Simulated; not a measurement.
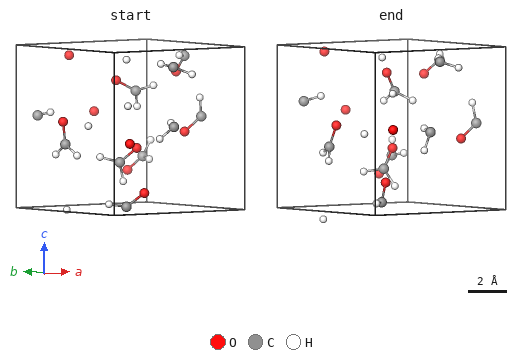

The structure of an amorphous cell of composition H2CO before (left) and after (right) a relaxation, at one scale.

Style: ball-and-stick. Shown: the cell of the calculation, from a free direction.

The cell holds 10 H2CO. The run prepares the start of a later molecular dynamics calculation, from a guessed geometry.

These are results of DFT PBE-D3(BJ), scalar-relativistic, plane waves, PAW, not measurements. Settings: plane-wave cutoff 420 eV; k-point mesh 1 × 1 × 1; occupations fermi dirac; smearing width 0.05 eV; no spin polarisation; atoms relaxed in a fixed cell; force threshold 0.3 eV/Å; at most 15 steps.

**Summarise the run.**

The relaxation stopped without meeting its thresholds, so the last structure isn't shown to be converged. It used up its limit of 15 steps. After 12 accepted moves (14 points after the start) the energy has fallen by 1.868 eV per cell of the calculation. Largest force component: 1.6 eV/Å at the start, 0.76 eV/Å at the end. The line search rejected the trial steps at points 7, 11 of the run, counted from 0. The atom that moves furthest is an O atom (1.43 Å along [−1 3 1]). By element the largest moves are O 1.43 Å, H 1.06 Å, C 0.88 Å. The cell doesn't change. Near-neighbour distances that change, for instance: C–H 1.104 → 1.126 Å, C–O 1.220 → 1.210 Å. Bond angles that change, for instance: H–C–H 115.7° → 117.8°.

Cost: a run of the PBE-D3(BJ) relaxation behind this (40 atoms in its input) lasted 64 s of wall time on one thread of Arm Neoverse V2. The command was `dft run input.yaml --threads 1 --pin off --max-ram 3072MiB --backend cpu --events-out ev --progress --plain --runs-dir out`. The host was shared, and the program was a development build.
